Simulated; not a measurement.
**GW calculation, with input and output: ScAlN₂**

The run: GW calculation of ScAlN₂ (4 atoms in the cell). Method and program: G0W0 on PBE, plane waves, PAW, no spin polarisation.

The structure was built on a prototype by a generator; it need not be a known phase. The geometry comes from this level: r2SCAN. It belongs to a series of runs on one base structure; here: k mesh. Figures and captions count atoms from 1; the log counts them from 0 in places.

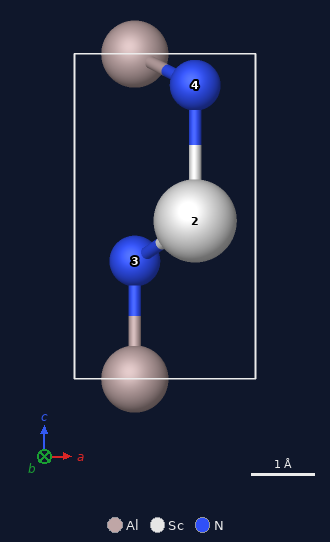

Figure 1. The structure as given in the input (ball-and-stick view of the cell of the calculation, along the b axis; atoms are numbered from 1 in the order of the input).

**Key numbers**

- outcome: converged
- space group (tolerance 0.01 Å): P3m1 (156)
- electrons treated: 24
- free energy: −3446.9834 eV
- Fermi energy: 7.831 eV
- gap on the k-point mesh: 3.21 eV
- quasiparticle gap on the mesh: 3.96 eV
- hardware: 2 threads of Arm Neoverse V1, 24 GiB of memory available, shared host
- wall time: 69 s (CPU time 2.2 min)
- peak memory: 0.37 GiB

**Remarks**

The GW levels are not extrapolated in basis or mesh.

**The input**
```yaml
crystal:
  lattice:
    - [3.3222976071, 0.0, 0.0]
    - [-1.6611488036, 2.8771941267, 0.0]
    - [0.0, 0.0, 5.1666431255]
  atoms:
    - { symbol: Al, position: [0.3333333333, 0.6666666667, -0.0010057898] }
    - { symbol: Sc, position: [0.6666666667, 0.3333333333, 0.4856997083] }
    - { symbol: "N", position: [0.3333333333, 0.6666666667, 0.3620601103] }
    - { symbol: "N", position: [0.6666666667, 0.3333333333, 0.9032459713] }
kpoints:
  mp_grid: { grid: [6, 6, 4] }
hamiltonian:
  xc: pbe
scf:
  occupations: { method: fixed }
gw:
  n_empty_bands: 80
  ecut_chi: 80
  qp_bands: [v2, c2]
  qp_kpoints: band_edges
  screening: { model: contour_deformation }
```

Command:
```bash
dft run input.yaml --threads 2 --pin off --max-ram 3686MiB --backend cpu --events-out ev --progress --plain --runs-dir out
```

**Output**
```
Engine: dft, aarch64-unknown-linux-gnu
Pseudopotentials: kind: paw
Pseudopotential: Al, paw, valence charge 3, recommended cutoff 420 eV (normal), Al.paw
Pseudopotential: Sc, paw, valence charge 11, recommended cutoff 420 eV (normal), Sc.paw
Pseudopotential: N, paw, valence charge 5, recommended cutoff 420 eV (normal), N.paw
Functional definition: PBE
  parameter kappa = 0.804
  parameter beta = 0.06672455060314922
  exchange = pbe_x(kappa = kappa, mu = beta*pi^2/3)
  correlation = pbe_c(beta = beta)
Crystal: 4 atoms, lattice volume = 49.387 Å³
Basis set: ecut = 420 eV, 965 PW (Γ)
Bands: 16, of which v1, the nominal top of the filled ones, is band 12 counted from 1 (11 counted from 0)
Symmetry: 6 space group operations
Space group: P3m1 (ITA 156), of the structure as read, at distance tolerance 3.7e-5 Å
k-points: 24 of 144 (time reversal used)
Non-local potential: Al, projectors of the file, l = 0: 2, l = 1: 2, l = 2: 1
Non-local potential: Sc, projectors of the file, l = 0: 3, l = 1: 2, l = 2: 3, l = 3: 1
Non-local potential: N, projectors of the file, l = 0: 2, l = 1: 2, l = 2: 1
PAW form: soft (Blöchl's): semilocal exchange-correlation on the pseudo side does not see the compensation charge
PAW one-centre angular grid: Al, 110 points (default); XC on 64 Gauss nodes
PAW one-centre angular grid: Sc, 590 points (default); XC on 64 Gauss nodes
PAW one-centre angular grid: N, 110 points (default); XC on 64 Gauss nodes
Initial density: superposition of atomic densities (neutral atoms: chi_scale 0, normalization atom), corrected by the library's trained network
Initial wavefunctions: pseudopotential atomic-orbital guess
Functional: x = pbe(κ = 0.804, μ = 0.2195149727645171), c = pbe(β = 0.06672455060314922)
SCF iter   1: F=—  HF=-3446.985603 eV  |F-HF|=—  |Δ(HF+E_count)|=         —  Δρ=3.35e-3  dr2=8.79e-3  ethr=1.77e-3  ⟨swp⟩=4.0  Hψ=1785  notcnv=0  defer=7
preconditioner: auto → none  [insulator: Δε(μ)=3.211 eV  Ē_g=9.651 eV  n_scr=8 (ndim 8)  ℏωp=21.1 eV  f_vac=0.000  ε∞_Penn≈5.8]
SCF iter   2: F=—  HF=-3446.984368 eV  |F-HF|=—  |Δ(HF+E_count)|=   1.23e-3  Δρ=2.93e-3  dr2=4.83e-3  ethr=3.66e-5  ⟨swp⟩=3.0  Hψ=905  notcnv=0  defer=44
SCF iter   3: F=—  HF=-3446.983340 eV  |F-HF|=—  |Δ(HF+E_count)|=   1.03e-3  Δρ=8.23e-4  dr2=2.12e-4  ethr=2.01e-5  ⟨swp⟩=2.0  Hψ=581  notcnv=0  defer=45
SCF iter   4: F=—  HF=-3446.983407 eV  |F-HF|=—  |Δ(HF+E_count)|=   6.65e-5  Δρ=3.27e-4  dr2=3.57e-5  ethr=8.82e-7  ⟨swp⟩=2.1  Hψ=564  notcnv=0  defer=37
SCF iter   5: F=—  HF=-3446.983422 eV  |F-HF|=—  |Δ(HF+E_count)|=   1.51e-5  Δρ=1.68e-4  dr2=1.42e-5  ethr=1.49e-7  ⟨swp⟩=2.0  Hψ=549  notcnv=0
SCF iter   6: F=—  HF=-3446.983423 eV  |F-HF|=—  |Δ(HF+E_count)|=   8.53e-7  Δρ=4.35e-5  dr2=4.19e-7  ethr=5.92e-8  ⟨swp⟩=2.0  Hψ=521  notcnv=0
SCF iter   7: F=-3446.983423 eV  HF=-3446.983423 eV  |F-HF|=7.79e-9  |Δ(HF+E_count)|=   5.16e-7  Δρ=1.03e-5  dr2=4.06e-8  ethr=4.17e-10  ⟨swp⟩=4.1  Hψ=1321  notcnv=0
SCF 1 converged in 7 iterations: F = -3446.983423 eV  dr2 = 4.06e-8
  greatest PAW one-centre occupation: 0.998 electrons in one spin orbital (limit 2), on the Sc atom at site 1 (counted from 0), in its partial waves of l = 0
NSCF: frozen V_eff on 24 k-points
G₀W₀ screening: q 1/24
G₀W₀ screening: q 2/24 (q-point 16)
G₀W₀ screening: q 3/24 (q-point 18)
G₀W₀ screening: q 4/24 (q-point 19)
G₀W₀ screening: q 5/24 (q-point 20)
G₀W₀ screening: q 6/24 (q-point 21)
G₀W₀ screening: q 7/24 (q-point 4)
G₀W₀ screening: q 8/24 (q-point 5)
G₀W₀ screening: q 9/24 (q-point 6)
G₀W₀ screening: q 10/24 (q-point 7)
G₀W₀ screening: q 11/24 (q-point 8)
G₀W₀ screening: q 12/24 (q-point 9)
G₀W₀ screening: q 13/24 (q-point 10)
G₀W₀ screening: q 14/24 (q-point 11)
G₀W₀ screening: q 15/24 (q-point 13)
G₀W₀ screening: q 16/24 (q-point 15)
G₀W₀ screening: q 17/24
G₀W₀ screening: q 18/24 (q-point 23)
G₀W₀ screening: q 19/24 (q-point 12)
G₀W₀ screening: q 20/24 (q-point 14)
G₀W₀ screening: q 21/24 (q-point 2)
G₀W₀ screening: q 22/24
G₀W₀ screening: q 23/24 (q-point 24)
G₀W₀ screening: q 24/24 (q-point 3)
G₀W₀ self-energy: k 1/21
G₀W₀ self-energy: k 2/21
G₀W₀ self-energy: k 3/21
G₀W₀ self-energy: k 4/21
G₀W₀ self-energy: k 5/21
G₀W₀ self-energy: k 6/21
G₀W₀ self-energy: k 7/21
G₀W₀ self-energy: k 8/21
G₀W₀ self-energy: k 9/21
G₀W₀ self-energy: k 10/21
G₀W₀ self-energy: k 11/21
G₀W₀ self-energy: k 12/21
G₀W₀ self-energy: k 13/21
G₀W₀ self-energy: k 14/21
G₀W₀ self-energy: k 15/21
G₀W₀ self-energy: k 16/21
G₀W₀ self-energy: k 17/21
G₀W₀ self-energy: k 18/21
G₀W₀ self-energy: k 19/21
G₀W₀ self-energy: k 20/21
G₀W₀ self-energy: k 21/21
G₀W₀ screening: q 1/24
G₀W₀ screening: q 2/24 (q-point 16)
G₀W₀ screening: q 3/24 (q-point 18)
G₀W₀ screening: q 4/24 (q-point 19)
G₀W₀ screening: q 5/24 (q-point 20)
G₀W₀ screening: q 6/24 (q-point 21)
G₀W₀ screening: q 7/24 (q-point 4)
G₀W₀ screening: q 8/24 (q-point 5)
G₀W₀ screening: q 9/24 (q-point 6)
G₀W₀ screening: q 10/24 (q-point 7)
G₀W₀ screening: q 11/24 (q-point 8)
G₀W₀ screening: q 12/24 (q-point 9)
G₀W₀ screening: q 13/24 (q-point 10)
G₀W₀ screening: q 14/24 (q-point 11)
G₀W₀ screening: q 15/24 (q-point 13)
G₀W₀ screening: q 16/24 (q-point 15)
G₀W₀ screening: q 17/24
G₀W₀ screening: q 18/24 (q-point 23)
G₀W₀ screening: q 19/24 (q-point 12)
G₀W₀ screening: q 20/24 (q-point 14)
G₀W₀ screening: q 21/24 (q-point 2)
G₀W₀ screening: q 22/24
G₀W₀ screening: q 23/24 (q-point 24)
G₀W₀ screening: q 24/24 (q-point 3)
G₀W₀ self-energy: k 22/22
SCF converged after 7 iterations
Free energy (F): -3446.983423 eV
Harris-Foulkes:  -3446.983423 eV  (|F-HF|=7.79e-9)
Internal energy: -3446.983423 eV  (E = F + TS)
E sigma→0 (E₀):  -3446.983423 eV
Fermi energy:    7.831360 eV
--- Per-component energies (eV) ---
  E_band       = -129.877140
  E_kinetic    = 553.737073
  E_local      = -1397.027320  (includes V_loc(G=0)·N_el)
  E_nonlocal   = 181.554832
  E_hartree    = 502.431413
  E_xc         = -267.946986
  E_vxc        = -315.780521  (∫ρ·V_xc dr)
  E_paw        = -1677.016505  (= ΣΔE_a)
  E_vpaw       = -157.220753  (= ΣTr[D̂ρ^β])
  E_aug_tail   = 0.000200  (compensation charges beyond the density's cutoff)
  E_ewald      = -1342.716130
  E_smearing   = -0.000000  (= −TS)
  E_closure    = 0.000000  (closes the sum)
  Σ components = -3446.983423   (vs F -3446.983423, Δ=0.00e0)
--- Band table (eV; the first three rows and the last of 24) ---
  k-point 0: bands = ["-38.9565", "-17.7346", "-17.5325", "-17.5325", "-5.8608", "-4.0206", "3.9620", "6.3410", "6.3410", "7.2174", "7.2174", "7.5043", "11.0894", "12.8705", "12.8705", "14.5582"]
  k-point 1: bands = ["-38.9564", "-17.7392", "-17.5324", "-17.5324", "-5.6854", "-4.2116", "4.0828", "6.3102", "6.3102", "6.9347", "7.2230", "7.2230", "11.7632", "13.0316", "13.0316", "14.7363"]
  k-point 2: bands = ["-38.9564", "-17.7439", "-17.5324", "-17.5324", "-5.4460", "-4.4670", "4.2482", "6.2796", "6.2796", "6.4068", "7.2281", "7.2281", "12.6832", "13.2011", "13.2011", "13.9704"]
  k-point 23: bands = ["-38.9065", "-17.9093", "-17.7664", "-17.6614", "-4.1370", "-3.8069", "3.4156", "4.1959", "5.6918", "6.6008", "7.0048", "7.8314", "11.0443", "12.4159", "13.6134", "14.6812"]
--- G₀W₀: contour deformation, 6 samples at zero and on the imaginary axis and 2 off it, 144 q-points, 80 empty bands' worth ---
  eigenvalues of the whole cell's RPA ε∞ on this k-mesh (on a slab, of 1 + 4πα/V) = 5.5475, 5.6061, 5.6061; static W/v taken at q = 0 is 0.178931
  bands read: the sum over 92 bands ends inside a degenerate multiplet in 1 slot, whose members it reads at an even weight; the widest, k=2: bands 92 to 93 (counted from 1) at 1/2 each
  gw.qp_kpoints: band_edges: 22 of 24 stored k-points solved, in 2 passes; an edge of the gap read off the rows below is read off those points alone
    valence top: of the k-points left out ik 6 came nearest to being solved in a further pass, in band 12 (counted from 1, as in the quasiparticle table): it holds the edge there only if its correction is more favourable than any solved in that band by at least 0.505 eV; those differ by 0.245 eV
    conduction bottom: of the k-points left out ik 6 came nearest to being solved in a further pass, in band 13 (counted from 1, as in the quasiparticle table): it holds the edge there only if its correction is more favourable than any solved in that band by at least 1.182 eV; those differ by 0.767 eV
    ik  band        ε_KS         Σx   Σc(E_QP)       V_xc       Z   E_QP_lin       E_QP  E_QP is
     0    11      7.2174   -20.8108     3.4031   -17.0480  0.7583     6.8560     6.8577  root
     0    12      7.5043   -21.0504     3.3680   -17.4880  0.7511     7.3094     7.3099  root
     0    13     11.0894    -8.8236    -3.7012   -13.1268  0.8047    11.6947    11.6914  root
     0    14     12.8705   -10.3526    -6.5403   -18.5437  0.7420    14.5859    14.5212  root
     1    11      7.2230   -20.7624     3.3725   -17.0442  0.7580     6.8757     6.8773  root
     1    12      7.2230   -20.7624     3.3725   -17.0442  0.7580     6.8757     6.8773  root
     1    13     11.7632    -9.3638    -3.7695   -13.8584  0.7973    12.4936    12.4883  root
     1    14     13.0316   -10.5763    -6.6203   -18.8691  0.7375    14.7742    14.7041  root
     2    11      7.2281   -20.7220     3.3455   -17.0444  0.7577     6.8944     6.8959  root
     2    12      7.2281   -20.7220     3.3455   -17.0444  0.7577     6.8944     6.8959  root
     2    13     12.6832    -9.5361    -3.8875   -14.2356  0.7898    13.5029    13.4951  root
     2    14     13.2011   -10.8176    -6.7157   -19.2295  0.7326    14.9739    14.8973  root
     3    11      7.0716   -20.8138     3.4104   -17.0693  0.7554     6.7361     6.7376  root
     3    12      7.5423   -21.0784     3.3837   -17.4902  0.7516     7.3371     7.3377  root
     3    13     12.2720    -9.7518    -4.9199   -15.8415  0.7736    13.4624    13.4417  root
     3    14     12.4777    -9.5244    -4.7658   -15.3652  0.7763    13.5699    13.5525  root
     4    11      7.1723   -20.9071     3.3908   -17.2201  0.7547     6.8749     6.8761  root
     4    12      7.3193   -20.7886     3.4080   -17.1120  0.7520     7.0497     7.0507  root
     4    13     12.4677    -9.4765    -5.1817   -15.8667  0.7710    13.7000    13.6763  root
     4    14     12.8708   -10.1471    -4.7946   -16.0929  0.7664    14.0447    14.0220  root
     7    11      7.1396   -21.2295     3.3762   -17.7116  0.7473     6.9976     6.9979  root
     7    12      7.5277   -20.8228     3.3931   -17.1583  0.7533     7.2553     7.2563  root
     7    13     11.6053    -9.2386    -5.0752   -15.5194  0.7765    12.8323    12.8108  root
     7    14     12.9612   -10.3866    -6.4631   -18.4795  0.7432    14.6543    14.5910  root
     8    11      7.3316   -21.3581     3.4123   -17.7733  0.7503     7.1587     7.1591  root
     8    12      7.4208   -20.7332     3.3740   -17.0907  0.7529     7.1513     7.1523  root
     8    13     11.8319    -9.2341    -5.0913   -15.5159  0.7751    13.0438    13.0223  root
     8    14     13.0690   -10.5217    -6.5273   -18.6950  0.7403    14.7827    14.7150  root
     9    11      7.3854   -20.7301     3.4145   -17.0378  0.7532     7.1065     7.1076  root
     9    12      7.3953   -21.3833     3.4266   -17.7746  0.7512     7.2128     7.2133  root
     9    13     11.8643    -9.0905    -4.9870   -15.1887  0.7753    12.9944    12.9754  root
     9    14     12.8726    -8.5965    -4.9986   -14.6540  0.7738    13.9498    13.9314  root
    10    11      7.2361   -21.2758     3.4134   -17.6920  0.7492     7.0654     7.0658  root
    10    12      7.4776   -20.8787     3.3791   -17.2644  0.7526     7.2416     7.2424  root
    10    13     11.5310    -8.6448    -4.8685   -14.5581  0.7819    12.5911    12.5758  root
    10    14     13.1443   -10.6202    -6.6257   -18.9135  0.7371    14.8832    14.8119  root
    11    11      7.2906   -21.2591     3.3297   -17.8176  0.7482     7.1786     7.1788  root
    11    12      7.5689   -20.6824     3.4395   -16.8989  0.7554     7.2234     7.2250  root
    11    13     11.5163    -8.7255    -4.9073   -14.6850  0.7798    12.5845    12.5685  root
    11    14     12.7252    -9.3714    -4.6321   -15.0678  0.7768    13.8065    13.7894  root
    12    11      7.4638   -21.4330     3.3901   -17.9000  0.7507     7.3206     7.3209  root
    12    12      7.5695   -20.9087     3.4193   -17.2154  0.7543     7.2945     7.2955  root
    12    13     11.5026    -8.2947    -4.8467   -14.1145  0.7832    12.4889    12.4756  root
    12    14     12.7599    -9.1944    -4.7347   -14.9908  0.7747    13.8395    13.8215  root
    13    11      7.5614   -20.9357     3.4354   -17.2374  0.7543     7.2975     7.2985  root
    13    12      7.6042   -21.5769     3.4285   -17.9926  0.7523     7.4480     7.4484  root
    13    13     11.6244    -8.6582    -5.0200   -14.7483  0.7775    12.7118    12.6944  root
    13    14     12.6337    -7.5133    -4.4557   -12.7271  0.7912    13.3994    13.3918  root
    14    11      6.8804   -21.0801     3.4783   -17.4060  0.7448     6.6839     6.6845  root
    14    12      7.5513   -20.9599     3.3670   -17.3679  0.7525     7.3256     7.3263  root
    14    13     12.0731    -9.8146    -5.4589   -16.6427  0.7668    13.4740    13.4424  root
    14    14     12.3938    -9.6573    -5.6378   -16.6739  0.7615    13.8079    13.7726  root
    15    11      6.9364   -20.9065     3.4775   -17.1801  0.7472     6.6866     6.6876  root
    15    12      7.5114   -21.0656     3.3631   -17.5023  0.7523     7.3107     7.3113  root
    15    13     12.1925    -9.6085    -5.2526   -16.1146  0.7679    13.4724    13.4460  root
    15    14     12.5697    -9.9813    -5.7105   -17.1130  0.7569    14.0306    13.9909  root
    16    11      6.9549   -20.8210     3.4786   -17.0732  0.7482     6.6846     6.6857  root
    16    12      7.4962   -21.1154     3.4206   -17.4666  0.7532     7.2673     7.2680  root
    16    13     12.3755    -9.3697    -4.9378   -15.3955  0.7696    13.4833    13.4635  root
    16    14     12.6531   -10.3130    -5.8994   -17.7238  0.7525    14.2119    14.1644  root
    17    11      6.9643   -20.9626     3.4753   -17.2669  0.7463     6.7431     6.7439  root
    17    12      7.6085   -20.6887     3.3119   -17.1062  0.7546     7.3369     7.3379  root
    17    13     11.5927    -9.1535    -4.8303   -15.0514  0.7779    12.6768    12.6602  root
    17    14     12.6747   -10.2332    -5.2539   -16.8202  0.7611    14.0406    14.0077  root
    18    11      7.0350   -20.8003     3.5040   -16.9928  0.7499     6.7301     6.7315  root
    18    12      7.6665   -21.0827     3.2741   -17.6457  0.7532     7.5032     7.5035  root
    18    13     11.7113    -9.3676    -4.8785   -15.3454  0.7747    12.8287    12.8105  root
    18    14     12.5576    -9.8146    -5.2552   -16.3653  0.7643    13.8828    13.8530  root
    19    11      7.2126   -21.0174     3.4938   -17.2399  0.7523     6.9278     6.9289  root
    19    12      7.7228   -21.3283     3.3115   -17.8818  0.7530     7.5876     7.5878  root
    19    13     11.6341    -9.1518    -4.8125   -15.0270  0.7771    12.7135    12.6968  root
    19    14     12.5313    -9.7440    -5.4981   -16.5910  0.7624    13.9137    13.8802  root
    20    11      7.0562   -20.9182     3.4795   -17.1799  0.7493     6.7964     6.7974  root
    20    12      7.6675   -21.0680     3.2796   -17.6192  0.7533     7.4978     7.4982  root
    20    13     11.5550    -8.9608    -4.7381   -14.7113  0.7795    12.5820    12.5674  root
    20    14     12.6776   -10.2375    -5.3534   -16.9540  0.7599    14.0758    14.0407  root
    21    11      6.4925   -20.9169     3.8713   -16.6374  0.7416     6.0813     6.0843  root
    21    12      7.7702   -20.9416     3.3818   -17.2758  0.7550     7.4852     7.4862  root
    21    13     11.0861    -8.9871    -4.7894   -14.8355  0.7821    12.1602    12.1451  root
    21    14     13.0025   -10.6843    -5.7268   -17.9602  0.7616    14.5973    14.5515  root
    22    11      6.4997   -20.1543     3.5531   -16.2185  0.7462     6.1145     6.1170  root
    22    12      7.8096   -21.2340     3.2955   -17.7750  0.7536     7.6458     7.6461  root
    22    13     11.0655    -9.2473    -4.7892   -15.1460  0.7808    12.1916    12.1750  root
    22    14     12.7670   -10.1961    -5.6745   -17.3074  0.7538    14.2460    14.2038  root
    23    11      7.0048   -21.0677     3.5076   -17.2738  0.7525     6.7173     6.7185  root
    23    12      7.8314   -21.3819     3.2510   -18.0297  0.7528     7.7300     7.7302  root
    23    13     11.0443    -9.4770    -4.7957   -15.4305  0.7797    12.2201    12.2020  root
    23    14     12.4159    -9.3761    -5.5823   -16.2983  0.7644    13.7882    13.7558  root
```

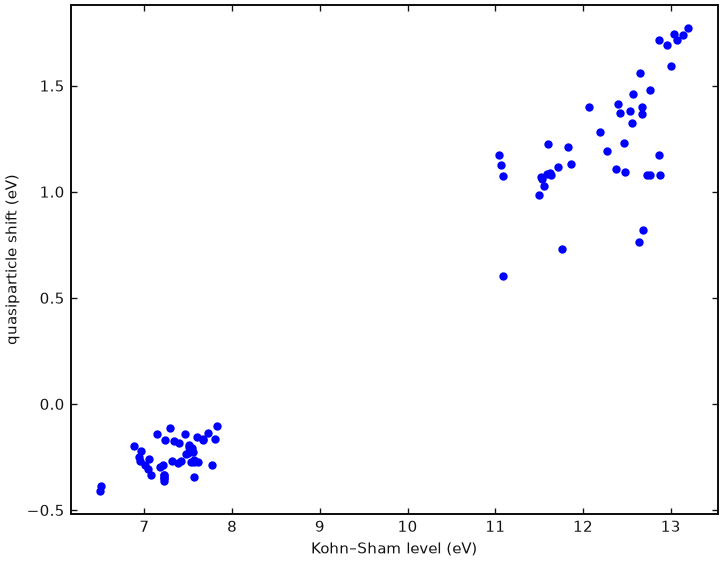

Figure 2. Quasiparticle corrections (linearised) against the Kohn–Sham levels, for the bands and k-points computed. On this mesh the gap goes from 3.21 to 3.96 eV.

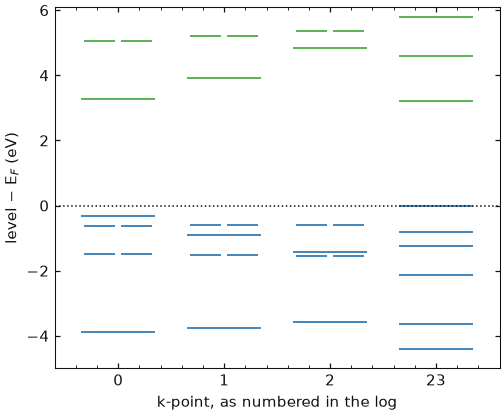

Figure 3. Kohn–Sham levels near the Fermi level (dotted) at the few k-points that the log prints; levels within 0.02 eV of each other stand side by side. Among these points the highest filled and lowest empty levels are 3.21 eV apart, which is the gap on the mesh.
